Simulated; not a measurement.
# What TaRu (Pm-3m) distorts into, part 2 of 3

Which phase does TaRu (Pm-3m) fall into along its unstable mode, and how much energy does it gain?

DFT PBEsol, scalar-relativistic, plane waves, PAW; PAW set soft_1.

So far, highest frequency on the path or at a solved wavevector (cm⁻¹): step 2 (response at finite wavevector) 175. Also lowest frequency on the path (cm⁻¹): step 2 -142.

## Step 5: Energy along the mode, all amplitudes (two of the runs are shown above)

An imaginary frequency means negative curvature, so the energy should fall and then rise again as anharmonic terms take over.

This step gave:

```yaml
depth_at_the_lowest_point_sampled: 16.84 meV/atom
largest_atomic_shift_at_that_point: 0.14 Å
```

Table of energy from the parent by largest atomic shift:

| largest atomic shift (Å) | energy from the parent (meV/atom) |
| --- | --- |
| 0.0000 | 0 |
| 0.0400 | -3.69 |
| 0.0800 | -11.6 |
| 0.1400 | -16.8 |
| 0.2200 | 11.9 |

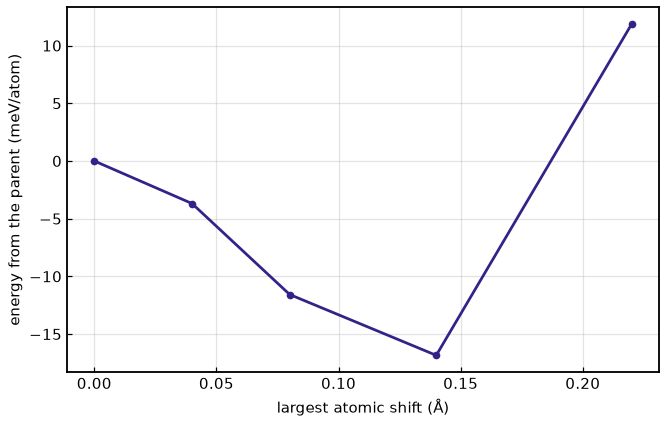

Energy from the parent against largest atomic shift.

Displacement at unit largest shift by atom:

| atom | x (Å) | y (Å) | z (Å) | size |
| --- | --- | --- | --- | --- |
| Ta1 | 0.373 | 0.373 | 0.373 | 0.646 |
| Ta2 | 0.000 | 0.000 | 0.000 | 0.000 |
| Ta3 | -0.373 | -0.373 | -0.373 | 0.646 |
| Ta4 | 0.000 | 0.000 | 0.000 | 0.000 |
| Ru5 | -0.577 | -0.577 | -0.577 | 0.999 |
| Ru6 | 0.577 | 0.577 | 0.577 | 0.999 |
| Ru7 | 0.577 | 0.577 | 0.577 | 0.999 |
| Ru8 | -0.577 | -0.577 | -0.577 | 0.999 |

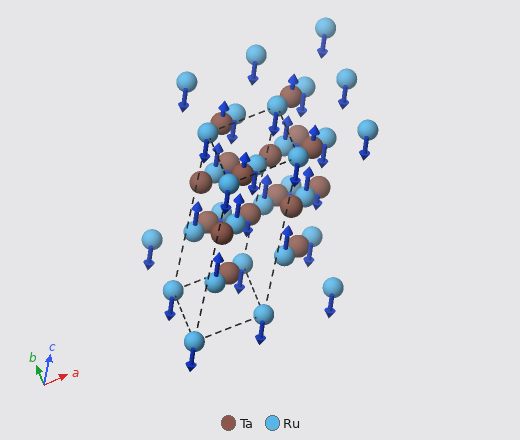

Displacement at unit largest shift as arrows, the longest 0.999 Å. 2×2×1 cells are drawn. Some periodic images of atoms are drawn too.

The lowest of the steps tried is at 0.14 Å, 16.8 meV/atom below the parent; the bottom of the well need not coincide with a step.

## Step 6: Relaxation from the frozen mode

Starting from the lowest point found, all atoms and the cell are let go, so that strain and other modes of the same symmetry can join in.

Contents of input.yaml:

```yaml
crystal:
  lattice:
    - [-3.1394054961, 0.0, 3.1394054961]
    - [-3.1394054961, 3.1394054961, 0.0]
    - [-6.2788109923, -3.1394054961, -3.1394054961]
  atoms:
    - { symbol: Ta, position: [0.879155986, 0.879155986, 0.3625320419] }
    - { symbol: Ta, position: [0.625, 0.625, 0.125] }
    - { symbol: Ta, position: [0.370844014, 0.370844014, 0.8874679581] }
    - { symbol: Ta, position: [0.125, 0.125, 0.625] }
    - { symbol: Ru, position: [0.2435633484, 0.2435633484, 0.2693099548] }
    - { symbol: Ru, position: [0.0064366516, 0.0064366516, 0.9806900452] }
    - { symbol: Ru, position: [0.7564366516, 0.7564366516, 0.7306900452] }
    - { symbol: Ru, position: [0.4935633484, 0.4935633484, 0.5193099548] }
kpoints:
  mp_grid: { grid: [10, 10, 10] }
hamiltonian:
  xc: pbesol
  pseudopotentials: { kind: paw, paw: { folder: soft_1 }, xc_functional: pbe }
scf:
  occupations: { method: methfessel_paxton, width: 0.2 }
output:
  forces: true
  stress: true
  eigenvalues: true
relax:
  adjacent_minimum: "off"
  f_tol: 0.002
  max_steps: 120
  cell: { stress_tol: 0.03 }
```

Run with:

```console
dft run input.yaml --threads 4 --pin off --max-ram 10240MiB --backend cpu --events-out ev --progress --plain --runs-dir out
```

Numbers of over 12 decimals in the logs are rounded to 6 here.

The log of the run:

```text
[...]
Crystal: 8 atoms, lattice volume = 123.766 Å³
Basis set: ecut = 420 eV, 2437 PW (Γ), exchange–correlation on 60×60×108 points (8 copies of the dense FFT grid, shifted against one another)
Bands: 70, of which v1, the nominal top of the filled ones, is band 58 counted from 1 (57 counted from 0)
Symmetry: 12 space group operations
[...]
k-points: 116 of 1000
[...]
SCF iter   1: F=—  HF=-62514.640919 eV  |F-HF|=—  |Δ(HF+E_count)|=         —  Δρ=2.45e-1  dr2=1.26e2  ethr=3.10e-3  ⟨swp⟩=4.6  Hψ=24885  notcnv=0
[...]
SCF iter   9: F=-62498.028696 eV  HF=-62498.028696 eV  |F-HF|=3.10e-8  |Δ(HF+E_count)|=   3.19e-8  S|Δr|=    0.00e0  Δρ=4.80e-6  dr2=3.59e-8  ethr=8.62e-11  ⟨swp⟩=10.6  Hψ=31197  notcnv=0
SCF 1 converged in 9 iterations: F = -62498.028696 eV  dr2 = 3.59e-8
[...]
relax step   1: F+E_penalty+E_count = -62498.02869608 eV  Δ(F+E_penalty+E_count) = +0.000e0 eV  max|allowed force component| = 5.135e-1 eV/Å  Δτ_max = 0.0000 Å  P = +0.966 GPa  Ω = 123.766 Å³  (9 SCF iters, dr2 threshold 1.00e-7 eV, accepted)
Crystal: 8 atoms, lattice volume = 124.625 Å³
Basis set: ecut = 420 eV, 2449 PW (Γ), exchange–correlation on 60×60×108 points (8 copies of the dense FFT grid, shifted against one another)
[...]
iter 1 solved again at ethr=4.98e-4 eV; its pass at ethr=3.10e-3 eV (dr2=5.78e-1 eV) is discarded
[...]
SCF iter   6: F=-62498.095865 eV  HF=-62498.095865 eV  |F-HF|=3.14e-7  |Δ(HF+E_count)|=   2.86e-6  S|Δr|=    0.00e0  Δρ=1.55e-5  dr2=4.64e-7  ethr=6.90e-10  ⟨swp⟩=4.6  Hψ=33718  notcnv=0
SCF 2 converged in 6 iterations: F = -62498.095865 eV  dr2 = 4.64e-7
relax step   2: F+E_penalty+E_count = -62498.09586469 eV  Δ(F+E_penalty+E_count) = -6.717e-2 eV  max|allowed force component| = 4.357e-1 eV/Å  Δτ_max = 0.1176 Å  P = -0.747 GPa  Ω = 124.625 Å³  energy of the carried Pulay correction = -6.814e-4 eV  (6 SCF iters, dr2 threshold 8.00e-7 eV, accepted)
Crystal: 8 atoms, lattice volume = 124.495 Å³
[...]
SCF iter   6: F=-62498.142142 eV  HF=-62498.142142 eV  |F-HF|=3.11e-8  |Δ(HF+E_count)|=   2.86e-7  S|Δr|=    0.00e0  Δρ=6.43e-6  dr2=4.98e-8  ethr=6.90e-10  ⟨swp⟩=5.2  Hψ=28736  notcnv=0
SCF 3 converged in 6 iterations: F = -62498.142142 eV  dr2 = 4.98e-8
relax step   3: F+E_penalty+E_count = -62498.14214238 eV  Δ(F+E_penalty+E_count) = -4.628e-2 eV  max|allowed force component| = 1.009e-1 eV/Å  Δτ_max = 0.0501 Å  P = -0.681 GPa  Ω = 124.495 Å³  energy of the carried Pulay correction = -5.785e-4 eV  (6 SCF iters, dr2 threshold 8.00e-7 eV, accepted)
[...]
relax step   4: F+E_penalty+E_count = -62498.14733545 eV  Δ(F+E_penalty+E_count) = -5.193e-3 eV  max|allowed force component| = 3.149e-2 eV/Å  Δτ_max = 0.0117 Å  P = +0.034 GPa  Ω = 124.234 Å³  energy of the carried Pulay correction = -3.719e-4 eV  (5 SCF iters, dr2 threshold 8.00e-7 eV, accepted)
[...]
relax step   5: F+E_penalty+E_count = -62498.14771369 eV  Δ(F+E_penalty+E_count) = -3.782e-4 eV  max|allowed force component| = 7.714e-3 eV/Å  Δτ_max = 0.0066 Å  P = -0.117 GPa  Ω = 124.346 Å³  energy of the carried Pulay correction = -4.604e-4 eV  (5 SCF iters, dr2 threshold 1.64e-7 eV, accepted)
[...]
relax step   6: F+E_penalty+E_count = -62498.14781499 eV  Δ(F+E_penalty+E_count) = -1.013e-4 eV  max|allowed force component| = 2.195e-3 eV/Å  Δτ_max = 0.0010 Å  P = +0.048 GPa  Ω = 124.266 Å³  energy of the carried Pulay correction = -3.971e-4 eV  (4 SCF iters, dr2 threshold 4.47e-8 eV, accepted)
[...]
relax step   7: F+E_penalty+E_count = -62498.14780350 eV  Δ(F+E_penalty+E_count) = +1.150e-5 eV  max|allowed force component| = 3.992e-4 eV/Å  Δτ_max = 0.0002 Å  P = +0.003 GPa  Ω = 124.286 Å³  energy of the carried Pulay correction = -4.129e-4 eV  (4 SCF iters, dr2 threshold 8.46e-9 eV, accepted)
[...]
relax step   8: F+E_penalty+E_count = -62498.14839444 eV  Δ(F+E_penalty+E_count) = -5.909e-4 eV  max|allowed force component| = 2.828e-4 eV/Å  Δτ_max = 0.0000 Å  P = +0.009 GPa  Ω = 124.286 Å³  stress off target by 3.72e-2 GPa  SCF on the basis re-selected at this cell (its energy is not comparable with the rows above)  (5 SCF iters)
[...]
relax step   9: F+E_penalty+E_count = -62498.14839510 eV  Δ(F+E_penalty+E_count) = -6.575e-7 eV  max|allowed force component| = 7.573e-4 eV/Å  Δτ_max = 0.0001 Å  P = +0.007 GPa  Ω = 124.287 Å³  energy of the carried Pulay correction = -1.319e-6 eV  (4 SCF iters, dr2 threshold 3.46e-9 eV, accepted)
[...]
SCF iter   1: F=—  HF=-62498.148395 eV  |F-HF|=—  |Δ(HF+E_count)|=         —  Δρ=1.00e-6  dr2=1.79e-9  ethr=1.48e-7  ⟨swp⟩=3.0  Hψ=45220  notcnv=0
eigensolver tolerance schedule: the retry pair's looser diagonalisation over-reported the residual by 95565.74 of it (diagonalisation noise at an unbounded share of the residual, at the tolerance the schedule requests for it); recorded, not acted on — ethr = c·dr2/N_el stays at c = 1.0e-1
SCF iter   2: F=—  HF=-62498.148395 eV  |F-HF|=—  |Δ(HF+E_count)|=   2.73e-7  S|Δr|=    0.00e0  Δρ=6.59e-7  dr2=9.59e-10  ethr=1.55e-12  ⟨swp⟩=3.9  Hψ=22533  notcnv=0
[...]
SCF iter   5: F=-62498.148395 eV  HF=-62498.148395 eV  |F-HF|=1.46e-11  |Δ(HF+E_count)|=  1.46e-11  S|Δr|=    0.00e0  Δρ=7.32e-8  dr2=7.21e-12  ethr=1.00e-12  ⟨swp⟩=5.4  Hψ=31871  notcnv=0
SCF 10 converged in 5 iterations: F = -62498.148395 eV  dr2 = 7.21e-12
relax step  10: F+E_penalty+E_count = -62498.14839490 eV  Δ(F+E_penalty+E_count) = +2.007e-7 eV  max|allowed force component| = 7.613e-4 eV/Å  Δτ_max = 0.0000 Å  P = +0.007 GPa  Ω = 124.287 Å³  stress off target by 1.13e-2 GPa  SCF on the basis re-selected at this cell (its energy is not comparable with the rows above)  (5 SCF iters)
basis re-selected at this cell: Δ(F+E_penalty+E_count) = +2.007e-7 eV, ΔP = +0.000 GPa vs the last step (what re-selecting the basis moved, of the pressure what is left beyond the Pulay correction that the steps carried, after the strain that the cell walked since its last selection, with what the two solves' SCF thresholds leave and, on support functions, any second-order correction that the steps lacked; it is no m [...]
SCF converged after 5 iterations
[...]
Free energy (F): -62498.148395 eV
[...]
Internal energy: -62498.143730 eV  (E = F + TS)
E sigma→0 (E₀):  -62498.147229 eV
Entropy (-TS):   -0.004665 eV (-0.583 meV/atom)
Fermi energy:    21.513300 eV
[...]
--- Forces (eV/Å), atoms counted from 1 ---
  atom   1  Ta     0.00047306     0.00047306     0.00047306
  atom   2  Ta     0.00000000     0.00000000     0.00000000
  atom   3  Ta    -0.00047306    -0.00047306    -0.00047306
  atom   4  Ta     0.00000000     0.00000000     0.00000000
  atom   5  Ru    -0.00076132    -0.00076132    -0.00076132
  atom   6  Ru     0.00076132     0.00076132     0.00076132
  atom   7  Ru     0.00033592     0.00033592     0.00033592
  atom   8  Ru    -0.00033592    -0.00033592    -0.00033592
  max |Σ_I F_I| component: 1.62e-17 eV/Å
--- Stress (GPa, compression-positive) ---
        0.006983       0.002163       0.002163
        0.002163       0.006983       0.002163
        0.002163       0.002163       0.006983
  P = ⅓ Tr σ = 0.0070 GPa (0.070 kbar)
--- Band table (eV; the first three rows and the last of 116) ---
  k-point 0: bands = [... 54 lower, 19.3957, 19.6081, 21.3252, 21.3252, 22.4261, 22.4261, 22.5868, 22.5868, ... 8 higher]
  k-point 1: bands = [... 54 lower, 19.3819, 19.6433, 21.3385, 21.3385, 22.3732, 22.3732, 22.6048, 22.6048, ... 8 higher]
  k-point 2: bands = [... 54 lower, 19.4390, 19.7492, 21.3753, 21.3753, 22.2693, 22.2693, 22.6066, 22.6066, ... 8 higher]
  k-point 115: bands = [... 54 lower, 19.8200, 19.8611, 21.0495, 21.4933, 21.5232, 21.5915, 22.0648, 22.3514, ... 8 higher]
--- Relaxed structure (8 steps of the walk, 8 accepted, 2 SCFs on fresh bases) ---
  F+E_penalty+E_count = -62498.14839490 eV   max|allowed force component| = 7.613e-4 eV/Å   (the final SCF, on the basis selected at the relaxed cell)
  cell:  # Å, volume = 124.2875 Å³
    - [-3.120516, 1.2424877099403986e-11, 3.120516]
    - [-3.120516, 3.120516, 1.2424875872864743e-11]
    - [-6.334890, -3.214374, -3.214374]
  atoms:
    - { symbol: Ta, position: [0.880758, 0.880758, 0.357725] }
    - { symbol: Ta, position: [0.625, 0.625000, 0.125000] }
    - { symbol: Ta, position: [0.369242, 0.369242, 0.892275] }
    - { symbol: Ta, position: [0.125000, 0.125000, 0.625] }
    - { symbol: Ru, position: [0.240610, 0.240610, 0.278171] }
    - { symbol: Ru, position: [0.00939018, 0.00939018, 0.971829] }
    - { symbol: Ru, position: [0.753628, 0.753628, 0.739115] }
    - { symbol: Ru, position: [0.496372, 0.496372, 0.510885] }
```

The job ended after 91 s (4 threads of Intel Xeon Platinum 8488C (Sapphire Rapids), shared host; peak memory 1.1 GiB).

Relaxation path:

| step | energy less that of the first step (eV) | largest force component (eV/Å) | pressure (GPa) | volume (Å³) |
| --- | --- | --- | --- | --- |
| 1 | 0.0000 | 0.5135 | 0.97 | 123.77 |
| 2 | -0.0672 | 0.4357 | -0.75 | 124.62 |
| 3 | -0.1134 | 0.1009 | -0.68 | 124.49 |
| 4 | -0.1186 | 0.0315 | 0.03 | 124.23 |
| 5 | -0.1190 | 0.0077 | -0.12 | 124.35 |
| 6 | -0.1191 | 0.0022 | 0.05 | 124.27 |
| 7 | -0.1191 | 0.0004 | 0.00 | 124.29 |
| 8* | -0.1197 | 0.0003 | 0.01 | 124.29 |
| 9 | -0.1197 | 0.0008 | 0.01 | 124.29 |
| 10* | -0.1197 | 0.0008 | 0.01 | 124.29 |

Relaxation steps marked * repeat the geometry before them on a plane-wave basis chosen anew for their cell, so energy and pressure can jump there.

Forces are held to the 12 operations that the run works with; a distortion that breaks them can't arise in this run.

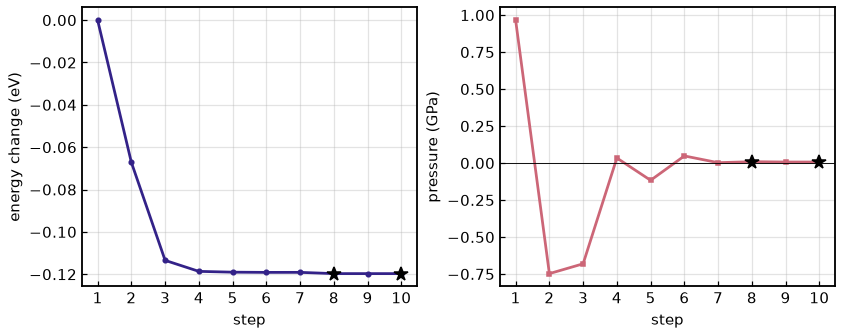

Energy and pressure along the relaxation. Stars mark steps on a basis chosen anew.

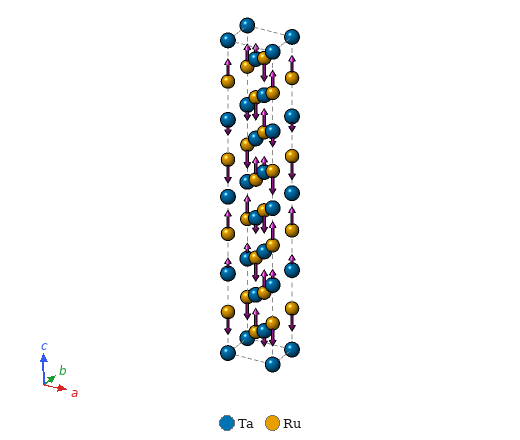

Displacements in the relaxation, exaggerated, measured against the changing cell; the longest in the cell stands for 0.07 Å. Some periodic images of atoms are drawn too.

| conventional cell, symmetrised | before | after | change |
| --- | --- | --- | --- |
| a (Å) | 4.440 | 4.413 | -0.6 % |
| b (Å) | 4.440 | 4.413 | -0.6 % |
| c (Å) | 21.750 | 22.107 | +1.6 % |
| volume (Å³/atom) | 15.47 | 15.54 | +0.4 % |

The atoms that moved most (Å, as changes of fractional coordinates times the final cell):

| atom | dx | dy | dz | length |
| --- | --- | --- | --- | --- |
| Ru6 | 0.038 | 0.038 | 0.038 | 0.065 |
| Ru5 | -0.038 | -0.038 | -0.038 | 0.065 |
| Ru8 | 0.036 | 0.036 | 0.036 | 0.062 |
| Ru7 | -0.036 | -0.036 | -0.036 | 0.062 |
| Ta3 | -0.020 | -0.020 | -0.020 | 0.035 |
| Ta1 | 0.020 | 0.020 | 0.020 | 0.035 |

Numbers from this step:

```
pressure        : 0.006983 GPa
volume per atom : 15.54 Å³
```

The distorted start has space group R-3m; the relaxation ends in R-3m.

## Step 7: The new phase in its own primitive cell

The relaxed structure is symmetrised, reduced to its primitive cell and relaxed tightly, as its phonons need.

input.yaml, the sections that differ from step 6:

```yaml
crystal:
  lattice:
    - [2.2065383756, 1.2739455251, 7.3690899047]
    - [-2.2065383756, 1.2739455251, 7.3690899047]
    - [0.0, -2.5478910502, 7.3690899047]
  atoms:
    - { symbol: Ta, position: [0.2557583706, 0.2557583706, 0.2557583706] }
    - { symbol: Ta, position: [0.0, 0.0, 0.0] }
    - { symbol: Ta, position: [0.7442416294, 0.7442416294, 0.7442416294] }
    - { symbol: Ta, position: [0.5, 0.5, 0.5] }
    - { symbol: Ru, position: [0.6156098151, 0.6156098151, 0.6156098151] }
    - { symbol: Ru, position: [0.3843901849, 0.3843901849, 0.3843901849] }
    - { symbol: Ru, position: [0.1286281957, 0.1286281957, 0.1286281957] }
    - { symbol: Ru, position: [0.8713718043, 0.8713718043, 0.8713718043] }
kpoints:
  mp_grid: { grid: [9, 9, 9] }
relax:
  adjacent_minimum: "off"
  f_tol: 0.001
  max_steps: 60
  cell: { stress_tol: 0.01 }
# hamiltonian, scf, output: as in step 6
```

The log of the run:

```text
[...]
atoms:
    - { symbol: Ta, position: [0.255763, 0.255763, 0.255763] }
    - { symbol: Ta, position: [0, 0, 0] }
    - { symbol: Ta, position: [0.744237, 0.744237, 0.744237] }
    - { symbol: Ta, position: [0.500000, 0.500000, 0.500000] }
    - { symbol: Ru, position: [0.615690, 0.615690, 0.615690] }
    - { symbol: Ru, position: [0.384310, 0.384310, 0.384310] }
    - { symbol: Ru, position: [0.128663, 0.128663, 0.128663] }
    - { symbol: Ru, position: [0.871337, 0.871337, 0.871337] }
[key lines of the parts left out:]
SCF converged after 5 iterations
Free energy (F): -62498.148514 eV
Fermi energy:    21.516462 eV
P = ⅓ Tr σ = 0.0013 GPa (0.013 kbar)
```

The job ended after 28 s (4 threads; peak memory 0.96 GiB).

Little changed from the start: no atom moved by 0.005 Å and no cell edge by 0.1 %.

Numbers from this step:

| Quantity | Value |
| --- | --- |
| pressure | 0.001331 GPa |
| volume per atom | 15.53 Å³ |

The largest force component left is 0.78 meV/Å and the pressure is 0.001 GPa, within the tolerances set. The cell now holds 15.53 Å³/atom.

(Continued in part 3 of 3.)

[Logs are printed without paths, hosts, clocks, repeated set-up lines and the standing remarks that a program may print on its own settings, such as how far it seeks lower states.]

[Hosts, paths, dates, database ids (printed as entryN), source tags and the programs' standing remarks are cut or masked in the printed files.]
